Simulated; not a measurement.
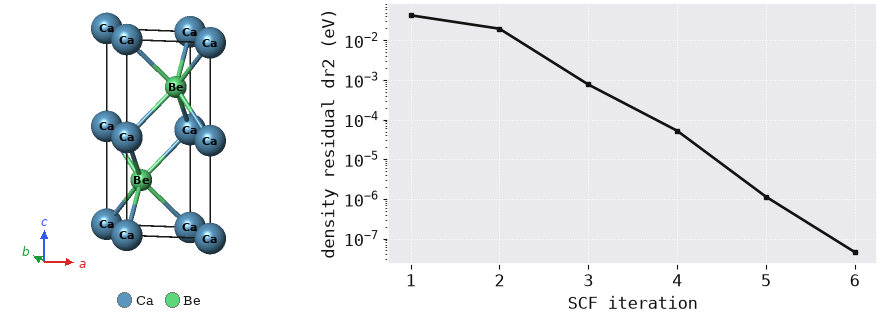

Beside the plot: the structure in its conventional cell.

The plot shows the SCF iterations of a calculation: density residual dr2. The starting density is a sum of atomic densities corrected by a trained network.

CaBe (4 atoms in the cell), run with an electronic-structure code.

```
crystal:
  lattice:
    - [3.7374507277, 0.0, 0.0]
    - [-1.8687253639, 3.2367272756, 0.0]
    - [0.0, 0.0, 8.4815076234]
  atoms:
    - { symbol: Ca, position: [0.0, 0.0, 0.0] }
    - { symbol: Ca, position: [0.0, 0.0, 0.5] }
    - { symbol: Be, position: [0.3333333333, 0.6666666667, 0.25] }
    - { symbol: Be, position: [0.6666666667, 0.3333333333, 0.75] }
basis:
  ecutwfc: 420
kpoints:
  mp_grid: { grid: [12, 12, 6] }
hamiltonian:
  xc: pbe
scf:
  occupations: { method: methfessel_paxton, width: 5.0 }
  max_iter: 60
output:
  forces: true
  eigenvalues: true
  stress: true
```

Command:
```bash
dft run input.yaml --threads 1 --pin off --max-ram 2560MiB --backend cpu --events-out ev --progress --plain --runs-dir out
```

### How did this run end?

It converged, after 6 iterations. The residual falls at every step.

### What is the residual at the start and at the end?

It starts near 0.04 and ends near 5 × 10⁻⁸ eV.

### Is anything amiss with this input?

The input holds a fault (a smearing of electronvolts). The SCF closed all the same, which doesn't make the results meaningful for the real system.

The run behind this (4 atoms in its input) took 16 s of wall time on one thread of Arm Neoverse V1, with a peak memory of 0.5 GiB. The host was shared with other jobs. The program was a development build.
